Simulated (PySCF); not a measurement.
## Electronic structure of C6H10FO (doublet) in real space

Input file:

```
{"job": {"kind": "epr", "basis": "pcH-1"}, "charge": 0, "multiplicity": 2}
C      2.646320    -0.084702    -0.327498
C      1.414541    -0.557488     0.324865
C      0.166668     0.130404    -0.226801
C     -0.097105     1.567371     0.241831
O     -1.345856     1.184294     0.830199
C     -1.163378    -0.187951     0.477518
C     -2.304925    -0.710426    -0.385842
F     -2.114946    -2.042307    -0.656815
H      2.664298     0.080122    -1.386834
H      3.555780     0.031242     0.226004
H      1.278720    -1.638952     0.153816
H      1.475528    -0.411589     1.406356
H      0.121503     0.008096    -1.309674
H     -0.232088     2.318260    -0.540097
H      0.601185     1.942625     0.994394
H     -1.063774    -0.823772     1.366728
H     -3.256924    -0.613415     0.145001
H     -2.354305    -0.185494    -1.344807
```

Command:

```sh
OMP_NUM_THREADS=1 python probes_run.py task.json out
```

Geometry: GFN2-xTB.

All numbers below come from UKS B3LYP, pcH-1 on C F H O, non-relativistic, mean-field spin-orbit, GIAO in PySCF 2.14.0, density-fitted response routines.

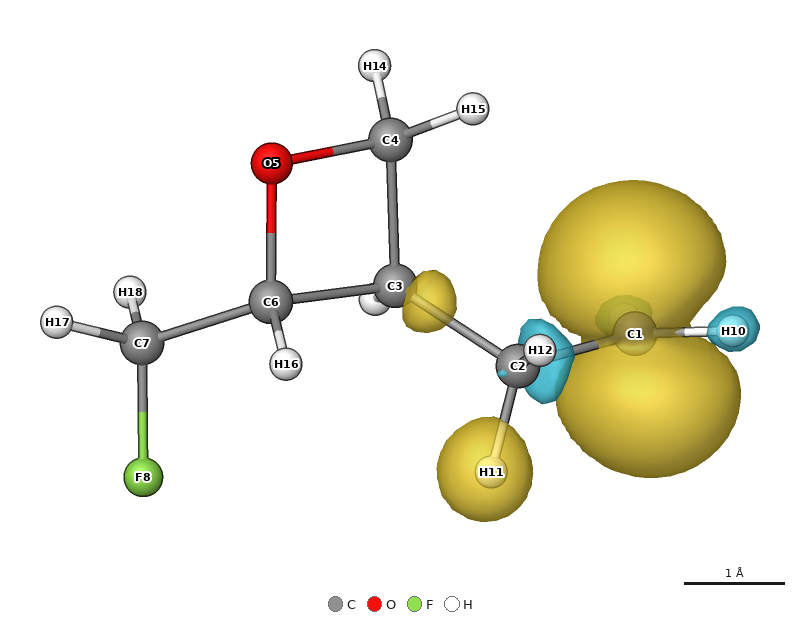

Figure 1. Isosurfaces of the spin density at +0.03 (yellow) and −0.03 e/Å³ (cyan), seen across its widest extent.

> Where is the unpaired spin?

The unpaired spin (1 electron) lies mostly on C1 (about 0.7), in electrons by Hirshfeld's partition.

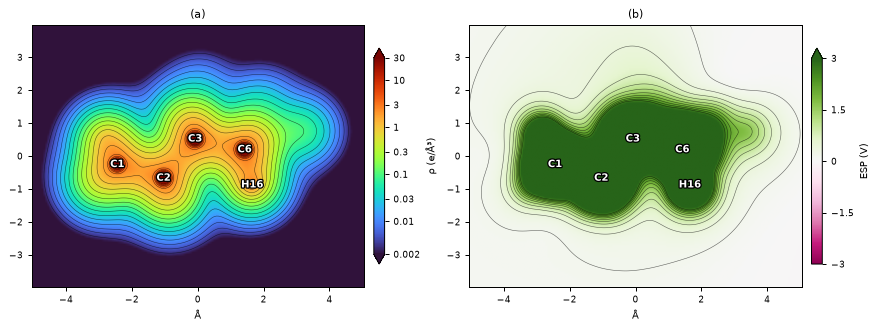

Figure 2. (a) total electron density; (b) electrostatic potential on the plane of atoms C2, C3 and C6.

> Read the bonding off the picture.

- Atoms in the plane: C and H.
- C–C (1.47 Å): ρ is about 1.8 e/Å³ halfway.
- C–H (1.10 Å): the density is about 2 e/Å³ at the midpoint.
- C–C (1.53 Å): ρ is about 1.6 e/Å³ halfway.
- The potential has no marked negative region in this plane.

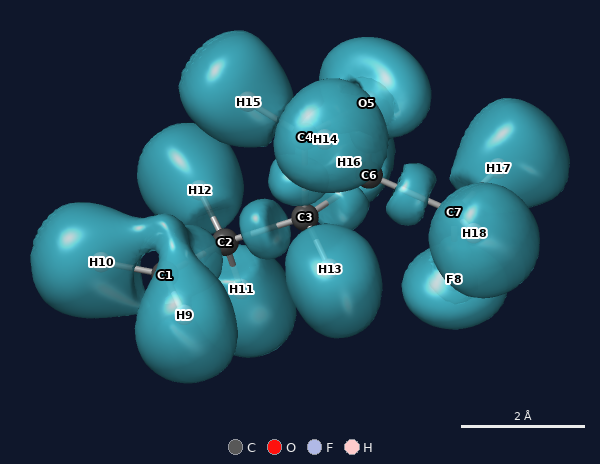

Figure 3. Isosurface of the electron localisation function at 0.75 (cyan), seen at an oblique angle. Core shells and regions of very low density are left out.

> Where are the electrons localised?

The ELF exceeds this value in four regions between bonded C–C atoms (shared pairs), eight regions around hydrogen nuclei, one region on F in which the atom's valence shell and bonds are merged, one region on O in which the atom's valence shell and bonds are merged and one joined region spread over several atoms (C, H), in which their bonds and any lone pairs are merged. Profiles from the grid: C–F (1.37 Å): the ELF peaks at about 0.85 between the atoms, as expected for a shared but strongly polarised pair. C–O (1.43 Å): the ELF peaks at about 0.90 between the atoms (a polar covalent bond).

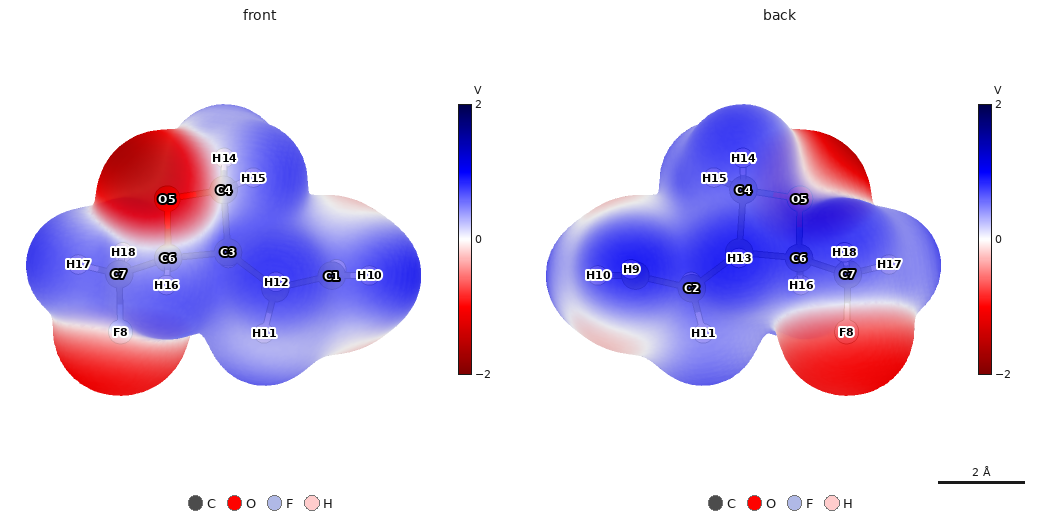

Figure 4. The molecular electrostatic potential painted on the density surface at 0.002 e/bohr³, seen from the front and from behind; the colour scale runs from red (negative) to blue (positive).

> Which sites attract a positive test charge, and which a negative one?

A positive charge is drawn to the negative regions and a negative charge to the positive ones. The most negative region (about −1.6 V) lies over O5, the most positive (about +0.9 V) over H9, H10, H13 and H18. O5 is a likely acceptor of a hydrogen bond.

Time and hardware: the PySCF run behind this (18 atoms in its input) took 2.5 min of wall time on one thread of Arm Neoverse N1, with a peak memory of 0.96 GiB. The host was shared, so the time is rough.
